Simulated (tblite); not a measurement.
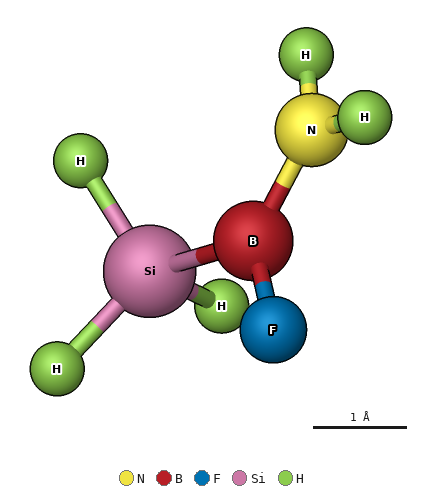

*The structure (ball-and-stick view, seen at a tilt).*

**Polarizability calculation, with input and output: BSiNH5F**

BSiNH5F, computed with GFN2-xTB, R-SCC (tblite 0.8.0).

The geometry comes from this level: GFN2-xTB.

## The input (xtb_job.py)
```python
"""GFN2-xTB finite-field polarizability"""
import json
import numpy as np
from tblite.interface import Calculator
from tblite.library import ffi
from tblite.interface import symbols_to_numbers

symbols = list(map(str, np.loadtxt("molecule.xyz", skiprows=2, usecols=0, dtype=str, ndmin=1)))
numbers = np.array(symbols_to_numbers(symbols))
positions = np.loadtxt("molecule.xyz", skiprows=2, usecols=(1, 2, 3), ndmin=2) / 0.5291772

def dipole(field):
    tb = Calculator("GFN2-xTB", numbers, positions, charge=0, uhf=0)
    tb.set("verbosity", 0)
    tb.set("accuracy", 0.01)
    tb.add("electric-field", ffi.new("double[3]", list(field)))
    return tb.singlepoint()

F = 0.001  # field step, atomic units
result = dipole([0.0, 0.0, 0.0])
alpha = np.array([(dipole(F * v).get('dipole') - dipole(-F * v).get('dipole')) / (2 * F) for v in np.eye(3)])
print(f"E = {result.get('energy'):.8f} Eh")
print("polarizability tensor (bohr^3)")
for row in alpha:
    print("".join(f"{v:12.4f}" for v in row))
w = np.linalg.eigvalsh((alpha + alpha.T) / 2)
print("principal values", np.round(w, 3), " isotropic %.3f" % w.mean())
out = {k: np.asarray(result.get(k)).tolist() for k in ("energy", "gradient", "charges", "dipole", "orbital-energies", "orbital-occupations")}
out.update(symbols=symbols, positions=(positions * 0.529177210903).tolist(), alpha=alpha.tolist())
json.dump(out, open("results.json", "w"))
```

## File molecule.xyz
```
9

N      0.488800     1.469120    -0.547050
B      0.665950     0.109160    -0.335100
F      1.833750    -0.378790    -0.795140
Si    -0.655950    -1.059550     0.545220
H      1.180720     2.039640    -1.007340
H     -0.325090     1.985720    -0.266360
H     -1.695930    -1.544960    -0.377350
H     -0.093500    -2.260180     1.174450
H     -1.398760    -0.360150     1.608660
```

Command:
```bash
python xtb_job.py
```

## The program's output
```
E = -13.22806655 Eh
polarizability tensor (bohr^3)
     45.4068      0.8510     -1.8384
      0.8511     51.6573     -2.4529
     -1.8387     -2.4532     42.6047
principal values [41.35  45.803 52.516]  isotropic 46.556
```

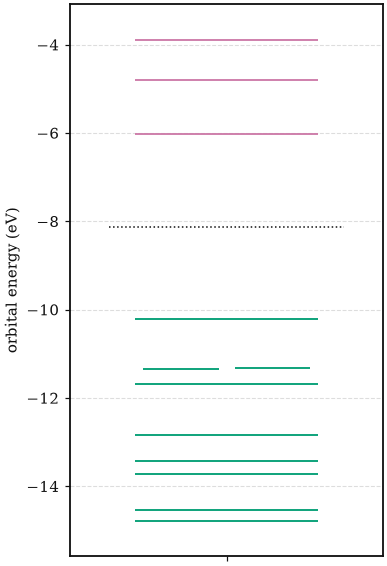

*Orbital energies near the frontier; the dotted line parts filled from empty levels, and levels within 0.02 eV of each other stand side by side.*

Highest filled −10.22 eV, lowest empty −6.03 eV, 4.19 eV apart.

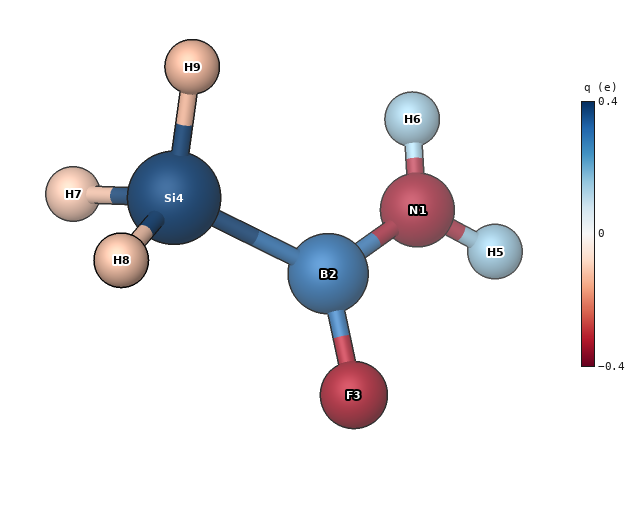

*Mulliken charges, as the colour of each atom (ball-and-stick view, seen at a tilt; atoms are numbered from 1 in the order of the input).*

By element: N −0.34, B +0.31, F −0.32, Si +0.38 and H −0.13 to +0.17 e.

## Results in brief

| quantity | value |
| --- | --- |
| outcome | converged |
| total energy | −13.228067 hartree |
| basis functions | 26 |
| largest force | 0.015 eV/Å |
| HOMO | −10.22 eV |
| LUMO | −6.03 eV |
| dipole moment | 2.95 D |
| hardware | 1 thread of Intel Xeon @ 2.70GHz, 189 GiB of memory available, shared host |
| peak memory | 0.067 GiB |

Time and hardware: the tblite run behind this (9 atoms in its input) needed 0.19 s on one thread of Intel Xeon at 2.7 GHz. The machine was shared with other jobs.
